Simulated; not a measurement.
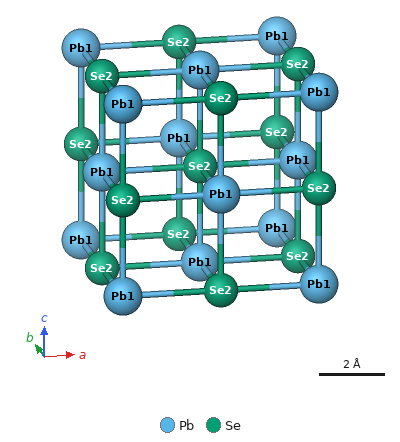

The input geometry (ball-and-stick view of the cell 4 times as large as that of the calculation, set on its symmetry axes, seen at an oblique angle; atoms are numbered from 1 in the order of the input). Near neighbours in the crystal (not all of them lie inside the picture): Pb has 6 Se at 3.09 Å; Se has 6 Pb at 3.09 Å.

PbSe: single-point calculation

- system: PbSe (Fm-3m, 2 atoms in the cell)
- method: independent-particle optics of PBE bands, plane waves, PAW, no spin polarisation

The structure was built on a prototype by a generator. The geometry comes from this level: r2SCAN. It belongs to a series of runs on one base structure; here: scissors to the HSE06 direct gap. Figures and captions count atoms from 1; the log counts them from 0 in places.

**The input**
```yaml
crystal:
  lattice:
    - [0.0, 3.0887022202, 3.0887022202]
    - [3.0887022202, 0.0, 3.0887022202]
    - [3.0887022202, 3.0887022202, 0.0]
  atoms:
    - { symbol: Pb, position: [0.0, 0.0, 0.0] }
    - { symbol: Se, position: [0.5, 0.5, 0.5] }
kpoints:
  mp_grid: { grid: [6, 6, 6] }
hamiltonian:
  xc: pbe
scf:
  occupations: { method: fixed }
output:
  optics:
    e_range: [0, 12]
    de: 0.05
    sigma: 0.1
    bands: { spectra_wanted_up_to: 12 }
    scissors: 0.422
```

Hardware: 4 threads of Arm Neoverse V1, 24 GiB of memory available, shared host.

Command:
```bash
dft run input.yaml --threads 4 --pin off --max-ram 3686MiB --backend cpu --events-out ev --progress --plain --runs-dir out
```

**Log**
```
Engine: dft, aarch64-unknown-linux-gnu
Pseudopotentials: kind: paw
Pseudopotential: Pb, paw, valence charge 14, recommended cutoff 420 eV (normal), Pb.paw
Pseudopotential: Se, paw, valence charge 16, recommended cutoff 420 eV (normal), Se.paw
Functional definition: PBE
  parameter kappa = 0.804
  parameter beta = 0.06672455060314922
  exchange = pbe_x(kappa = kappa, mu = beta*pi^2/3)
  correlation = pbe_c(beta = beta)
Crystal: 2 atoms, lattice volume = 58.933 Å³
Basis set: ecut = 420 eV, 1139 PW (Γ)
Bands: 19, of which v1, the nominal top of the filled ones, is band 15 counted from 1 (14 counted from 0)
Symmetry: 48 space group operations
Space group: Fm-3m (ITA 225), of the structure as read, at distance tolerance 3.9e-5 Å
k-points: 16 of 216
Non-local potential: Pb, projectors of the file, l = 0: 2, l = 1: 2, l = 2: 2, l = 3: 2
Non-local potential: Se, projectors of the file, l = 0: 2, l = 1: 2, l = 2: 3, l = 3: 1
PAW form: soft (Blöchl's): semilocal exchange-correlation on the pseudo side does not see the compensation charge
PAW one-centre angular grid: Pb, 590 points (default); XC on 64 Gauss nodes
PAW one-centre angular grid: Se, 590 points (default); XC on 64 Gauss nodes
Initial density: superposition of atomic densities (neutral atoms: chi_scale 0, normalization atom), corrected by the library's trained network
Initial wavefunctions: pseudopotential atomic-orbital guess
Functional: x = pbe(κ = 0.804, μ = 0.2195149727645171), c = pbe(β = 0.06672455060314922)
SCF iter   1: F=—  HF=-17376.623176 eV  |F-HF|=—  |Δ(HF+E_count)|=         —  Δρ=5.20e-4  dr2=1.56e-4  ethr=1.77e-3  ⟨swp⟩=4.5  Hψ=1204  notcnv=0  defer=16
preconditioner: auto → none  [insulator: Δε(μ)=0.377 eV  Ē_g=15.239 eV  n_scr=14 (ndim 8)  ℏωp=21.6 eV  f_vac=0.024  ε∞_Penn≈3.0]
SCF iter   2: F=—  HF=-17376.622184 eV  |F-HF|=—  |Δ(HF+E_count)|=   9.92e-4  Δρ=3.64e-4  dr2=4.17e-5  ethr=5.21e-7  ⟨swp⟩=2.1  Hψ=710  notcnv=0  defer=26
SCF iter   3: F=—  HF=-17376.622191 eV  |F-HF|=—  |Δ(HF+E_count)|=   6.82e-6  Δρ=1.89e-4  dr2=9.68e-6  ethr=1.39e-7  ⟨swp⟩=2.0  Hψ=502  notcnv=0  defer=19
SCF iter   4: F=—  HF=-17376.622206 eV  |F-HF|=—  |Δ(HF+E_count)|=   1.49e-5  Δρ=4.45e-5  dr2=1.24e-6  ethr=3.23e-8  ⟨swp⟩=2.0  Hψ=547  notcnv=0  defer=12
SCF iter   5: F=—  HF=-17376.622204 eV  |F-HF|=—  |Δ(HF+E_count)|=   1.36e-6  Δρ=1.59e-5  dr2=1.83e-7  ethr=4.12e-9  ⟨swp⟩=2.0  Hψ=434  notcnv=0  defer=1
SCF iter   6: F=—  HF=-17376.622204 eV  |F-HF|=—  |Δ(HF+E_count)|=   8.80e-8  Δρ=8.69e-6  dr2=4.30e-8  ethr=6.09e-10  ⟨swp⟩=3.0  Hψ=544  notcnv=0  defer=1
SCF iter   7: F=—  HF=-17376.622204 eV  |F-HF|=—  |Δ(HF+E_count)|=   1.23e-8  Δρ=6.11e-6  dr2=2.26e-8  ethr=1.43e-10  ⟨swp⟩=2.0  Hψ=544  notcnv=0  defer=1
SCF iter   8: F=—  HF=-17376.622204 eV  |F-HF|=—  |Δ(HF+E_count)|=   1.43e-8  Δρ=2.54e-6  dr2=3.83e-9  ethr=7.55e-11  ⟨swp⟩=2.0  Hψ=496  notcnv=0  defer=1
SCF iter   9: F=—  HF=-17376.622204 eV  |F-HF|=—  |Δ(HF+E_count)|=   2.75e-9  Δρ=5.72e-7  dr2=1.82e-10  ethr=1.28e-11  ⟨swp⟩=2.1  Hψ=541  notcnv=0  defer=1
SCF iter  10: F=-17376.622204 eV  HF=-17376.622204 eV  |F-HF|=1.09e-11  |Δ(HF+E_count)|=  1.42e-10  Δρ=5.56e-8  dr2=1.78e-12  ethr=1.00e-12  ⟨swp⟩=3.1  Hψ=1313  notcnv=0
SCF 1 converged in 10 iterations: F = -17376.622204 eV  dr2 = 1.78e-12
  greatest PAW one-centre occupation: 1.000 electrons in one spin orbital (limit 2), on the Se atom at site 1 (counted from 0), in its partial waves of l = 2
```

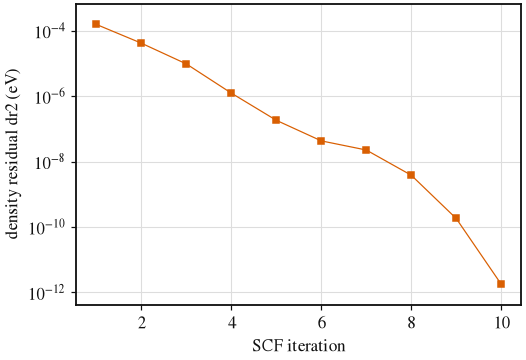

Convergence of the self-consistent field: density residual dr2 against the SCF iteration. The residual falls at every step.

```
NSCF: frozen V_eff on 16 k-points
Optics k sum: 0 of 16 k-points
Optics k sum: 1 of 16 k-points
Optics k sum: 2 of 16 k-points
Optics k sum: 3 of 16 k-points
Optics k sum: 4 of 16 k-points
Optics k sum: 5 of 16 k-points
Optics k sum: 6 of 16 k-points
Optics k sum: 7 of 16 k-points
Optics k sum: 8 of 16 k-points
Optics k sum: 9 of 16 k-points
Optics k sum: 10 of 16 k-points
Optics k sum: 11 of 16 k-points
Optics k sum: 12 of 16 k-points
Optics k sum: 13 of 16 k-points
Optics k sum: 14 of 16 k-points
Optics k sum: 15 of 16 k-points
Optics k sum: 16 of 16 k-points
Optics k sum: 0 of 16 k-points
Optics k sum: 1 of 16 k-points
Optics k sum: 2 of 16 k-points
Optics k sum: 3 of 16 k-points
Optics k sum: 4 of 16 k-points
Optics k sum: 5 of 16 k-points
Optics k sum: 6 of 16 k-points
Optics k sum: 7 of 16 k-points
Optics k sum: 8 of 16 k-points
Optics k sum: 9 of 16 k-points
Optics k sum: 10 of 16 k-points
Optics k sum: 11 of 16 k-points
Optics k sum: 12 of 16 k-points
Optics k sum: 13 of 16 k-points
Optics k sum: 14 of 16 k-points
Optics k sum: 15 of 16 k-points
Optics k sum: 16 of 16 k-points
NSCF: frozen V_eff on 1 k-points
NSCF: frozen V_eff on 1 k-points
output.optics: what the bands over the 32 summed would add to eps1, eps2 and the energy-loss function is held between a lower and an upper bound (7 Lanczos steps). eps1, eps2 and their loss function (loss_summed_bands) are given on every row as the summed bands alone make them. Along an axis, on a row where the two bounds hold the loss function to about 1 % of the greater of itself and 0.5 % of |1/eps|, its cell (loss_completed) is given, with the completed eps1 and eps2 that it is formed of (a cell that is left empty reads nan in the table and null in the record). The two bounds hold it so along every axis on all 241 rows up to 12.000 eV. The run works to bound the rows up to 12.000 eV and no higher ones: a peak of the loss function over that energy may be left empty with no warning. To have the run work for it, set output.optics.bands.spectra_wanted_up_to to a higher energy. perfect_screening_sum, loss_f_sum_n_eff and, beside carriers, perfect_screening_limit are those of loss_summed_bands: over the bounded function the two sums would run over rows that are not all bounded, and lack what the bands left out lay past the top of the energy grid. Bounded is said of the bands left out alone, which are those that the basis at basis.ecutwfc holds: it says nothing of that cutoff, of the k-point mesh, of what the sum inside its cells errs by (eps2_relative_error), of the factors of all_electron_strengths, nor of how far the SCF is converged. The bands left out are taken at the k-points, and what their mean over the points' cells stands off that by is in neither bound: the run's estimate of it, which the test of a row counts in, is 0.05 % of |eps| at the most among the values given; where the mean stood off by over 0.5 % the points' spread read 0.1 to 3 times that
SCF converged after 10 iterations
Free energy (F): -17376.622204 eV
Harris-Foulkes:  -17376.622204 eV  (|F-HF|=1.09e-11)
Internal energy: -17376.622204 eV  (E = F + TS)
E sigma→0 (E₀):  -17376.622204 eV
Fermi energy:    8.569619 eV
--- Per-component energies (eV) ---
  E_band       = -435.585563
  E_kinetic    = 405.442638
  E_local      = -3571.215621  (includes V_loc(G=0)·N_el)
  E_nonlocal   = -245.924964
  E_hartree    = 1659.581382
  E_xc         = -325.475661
  E_vxc        = -231.062918  (∫ρ·V_xc dr)
  E_paw        = -12314.675091  (= ΣΔE_a)
  E_vpaw       = -111.986975  (= ΣTr[D̂ρ^β])
  E_aug_tail   = -0.000566  (compensation charges beyond the density's cutoff)
  E_ewald      = -2984.354322
  E_smearing   = -0.000000  (= −TS)
  E_closure    = -0.000000  (closes the sum)
  Σ components = -17376.622204   (vs F -17376.622204, Δ=0.00e0)
--- Band table (eV; the first three rows and the last of 16) ---
  k-point 0: bands = ["-38.5300", "-38.5300", "-38.5278", "-38.5278", "-38.5278", "-8.2119", "-8.2119", "-8.2119", "-8.2068", "-8.2068", "-4.7823", "2.2489", "6.8284", "6.8284", "6.8284", "13.2392", "13.2392", "13.2392", "15.1685"]
  k-point 1: bands = ["-38.5300", "-38.5300", "-38.5278", "-38.5278", "-38.5278", "-8.2135", "-8.2135", "-8.2110", "-8.2033", "-8.2033", "-4.5859", "1.6506", "6.8978", "6.8978", "7.2341", "11.7099", "12.2391", "12.2391", "14.9631"]
  k-point 2: bands = ["-38.5300", "-38.5300", "-38.5278", "-38.5278", "-38.5278", "-8.2240", "-8.2240", "-8.2094", "-8.1889", "-8.1889", "-4.1027", "0.5322", "7.0852", "7.0852", "7.9424", "9.9537", "10.9073", "10.9073", "15.6992"]
  k-point 15: bands = ["-38.5300", "-38.5299", "-38.5278", "-38.5278", "-38.5277", "-8.2945", "-8.2145", "-8.2016", "-8.1865", "-8.1719", "-3.4311", "0.8072", "4.1744", "4.9984", "7.0428", "11.5249", "13.0080", "14.0061", "15.0712"]
```

**File optics_head.txt**
```
# E[eV]	eps2_xx	eps2_yy	eps2_zz	eps2_xy	eps2_xz	eps2_yz	eps1_xx	eps1_yy	eps1_zz	eps1_xy	eps1_xz	eps1_yz	loss_summed_bands_xx	loss_summed_bands_yy	loss_summed_bands_zz	eps1_completed_xx	eps1_completed_yy	eps1_completed_zz	eps2_completed_xx	eps2_completed_yy	eps2_completed_zz	loss_completed_xx	loss_co
# format = dft-optics/6
# eps_inf(xx yy zz) = 18.306170 18.306170 18.306170
# eps_inf_bands = all
# eps_inf_summed_bands(xx yy zz) = 18.177612 18.177612 18.177612
# eps_inf_completed(xx yy zz) = 18.306170 18.306170 18.306170
# k_sum = mesh_cells
# eps2_relative_error = 0.0105
# eps_inf_relative_error = 0.0038
# f_sum_n_eff(xx yy zz) = 14.432635 14.432635 14.432635 of n_electrons = 30.000000
# f_sum_n_eff_momentum_only(xx yy zz) = 11.174675 11.174675 11.174675
# loss_f_sum_n_eff(xx yy zz) = 15.538579 15.538579 15.538579
# perfect_screening_sum(xx yy zz) = 0.944987 0.944987 0.944987
# perfect_screening_sum_on_rows(xx yy zz) = 0.944987 0.944987 0.944987
# the maxima of the summed bands' own loss function (the loss_summed_bands columns) are measured between the rows too: peak_sampling_summed_bands says what part of their heights the rows count for, and missed_extrema_summed_bands lists those of which they count for under four fifths, the half width
# peak_sampling_summed_bands_xx(least_part_sampled least_sampled_at_ev n_extrema n_missed) = 9.923659e-1 9.423408008211075 8 0
# peak_sampling_summed_bands_yy(least_part_sampled least_sampled_at_ev n_extrema n_missed) = 9.923659e-1 9.423408008211076 8 0
# peak_sampling_summed_bands_zz(least_part_sampled least_sampled_at_ev n_extrema n_missed) = 9.923659e-1 9.423408008211071 8 0
# peak_sampling_completed and missed_extrema_completed say the same of the loss function that is bounded in the bands left out (the loss_completed columns), of its maxima between two points that are bounded alone
# peak_sampling_completed_xx(least_part_sampled least_sampled_at_ev n_extrema n_missed) = 9.964427e-1 9.415949338388142 8 0
# peak_sampling_completed_yy(least_part_sampled least_sampled_at_ev n_extrema n_missed) = 9.964427e-1 9.415949338388142 8 0
# peak_sampling_completed_zz(least_part_sampled least_sampled_at_ev n_extrema n_missed) = 9.964427e-1 9.41594933838814 8 0
# n_bands = 32
# n_bands_set_by = photon_energy
# the loss_summed_bands columns' heights are not shown to be converged in n_bands (drawn for output.optics.bands)
# valid_up_to_ev = 20.527610
# least_direct_gap_ev = 3.756625e-1 at k(fractional) = 0.000000 0.000000 -0.500000, k_point = 3, channel = 0, bands = 14 15 (counted from 0)
# evaluated_top_ev = 71.450000
# all_electron_strengths = true
# band_completion = completed
# the eps1, eps2 and loss_summed_bands columns, and eps_inf_summed_bands or eps1_interband_at_0, are the summed bands' own on every row. eps_inf is eps_inf_completed where that is given along all three axes. loss_summed_bands is the loss function of that eps1 and eps2 (beside carriers the total's).
# response = whole
# tolerance = 0.01
# method = lanczos_chains
# lanczos_steps = 7
# chains_run = together
# ended_by = wanted_rows_settled
# boundable_up_to_ev = 20.527610
# wanted_up_to_ev = 12.000000
# the run works to bound the rows up to wanted_up_to_ev and no higher ones, so that a peak of the completed columns over that energy may read nan with no warning: a higher spectra_wanted_up_to under output.optics.bands (a deck at auto types it in the place of auto) has the run work for it too
# change_inside_cells = 0.0005 (estimated)
# the bands left out are taken at the k-points, and what their mean over the points' cells stands off that by is in neither bound: this much, as a part of |eps| at the most among the values given, which the test of a row counts in (under method = linear_solves it holds an estimate of how far a sum a
# bound_at_0(xx yy zz) = bounded bounded bounded
# rows_by_bound_xx(bounded bounds_too_wide limited_by_band_error limited_by_mesh_spread above_boundable_range not_finite) = 241 0 0 0 0 0
# rows_by_bound_yy(bounded bounds_too_wide limited_by_band_error limited_by_mesh_spread above_boundable_range not_finite) = 241 0 0 0 0 0
# rows_by_bound_zz(bounded bounds_too_wide limited_by_band_error limited_by_mesh_spread above_boundable_range not_finite) = 241 0 0 0 0 0
# bounded_ranges_ev_xx = 0.000000-12.000000
# bounded_ranges_ev_yy = 0.000000-12.000000
# bounded_ranges_ev_zz = 0.000000-12.000000
```

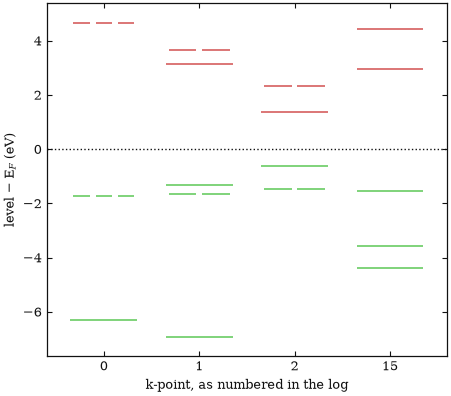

Kohn–Sham levels near the Fermi level (dotted) at the few k-points that the log prints; levels within 0.02 eV of each other stand side by side. Among these points the highest filled and lowest empty levels are 2.01 eV apart; the gap on the full mesh, 0.38 eV, has an edge at a point that isn't printed.

**Key numbers**

```csv
quantity,value
outcome,converged
space group (tolerance 0.01 Å),Fm-3m (225)
electrons treated,30
free energy,−17376.6222 eV
Fermi energy,8.570 eV
gap on the k-point mesh,0.38 eV
wall time,3.9 s (CPU time 13 s)
peak memory,0.58 GiB
```

**Remarks**

Spin–orbit coupling is left out, which matters for Pb.
